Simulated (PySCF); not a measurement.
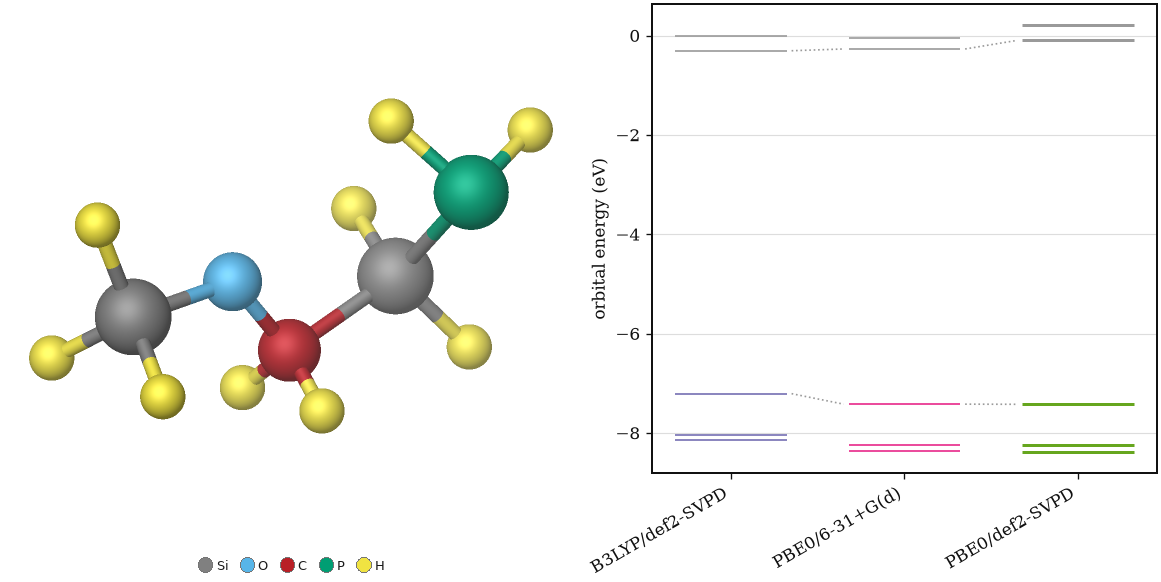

Frontier orbital energies of CH₉OPSi₂, SMILES [SiH3]OC[SiH2]P at one geometry, PySCF, at a PBE0-D3(BJ)/def2-SVP geometry (no frequency check). Empty levels are grey, levels within 0.1 eV stand side by side; all columns show the same few orbitals around the gap. Dotted lines join the HOMOs and the LUMOs.

### How do the frontier levels move from column to column?

The separation grows from 6.90 eV (B3LYP/def2-SVPD) to 7.33 eV (PBE0/def2-SVPD).

```csv
level,HOMO (eV),LUMO (eV),separation (eV)
B3LYP/def2-SVPD,−7.21,−0.31,6.90
PBE0/6-31+G(d),−7.42,−0.27,7.15
PBE0/def2-SVPD,−7.42,−0.10,7.33
```

Caveats, for all or some of the runs: empty levels above zero depend strongly on the basis; one conformer of a flexible molecule.

Time and hardware: 3 timed runs behind this (inputs of 14 atoms) took 21 s to 4.9 min of wall time each, on one thread of Arm Neoverse N1. The hosts were shared with other jobs.
